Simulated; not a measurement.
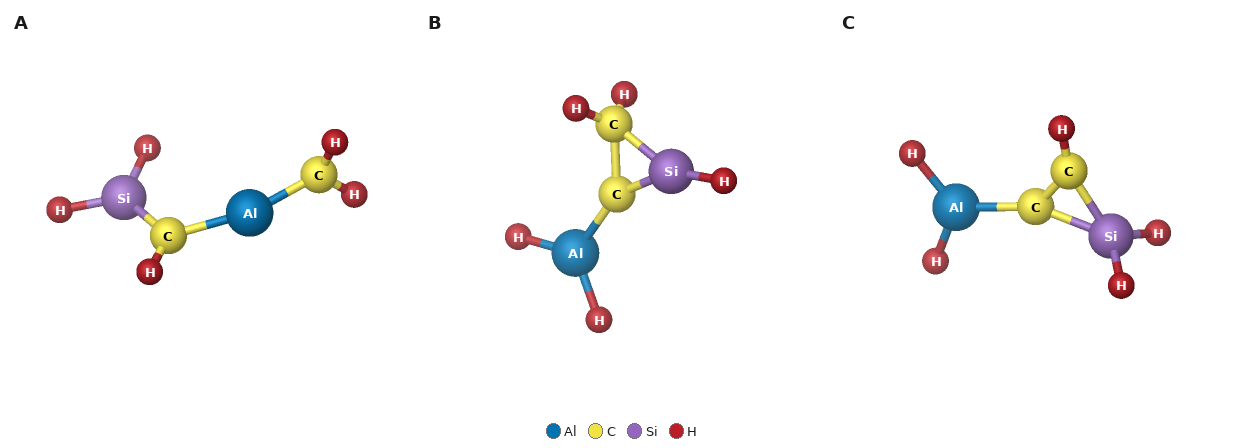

3 stationary structures of one formula. Geometries: PBE0-D4/def2-TZVP. Electronic energies: RHF-CCSD(T) (frozen core)/def2-TZVPP, without zero-point energy. No frequency run is at hand to confirm each as a minimum. Each is one conformer, not always the lowest.

Question: Which structure is the most stable?

Answer: C is lowest; A lies 0.973 eV above it, B lies 1.448 eV above it.

Run times: 3 timed runs behind this (CCSD(T)/def2-TZVPP; inputs of 9 atoms) needed 44 to 49 s of wall time each, on 2 threads of AMD EPYC 7B13. The hosts were shared, and the program was a development build.
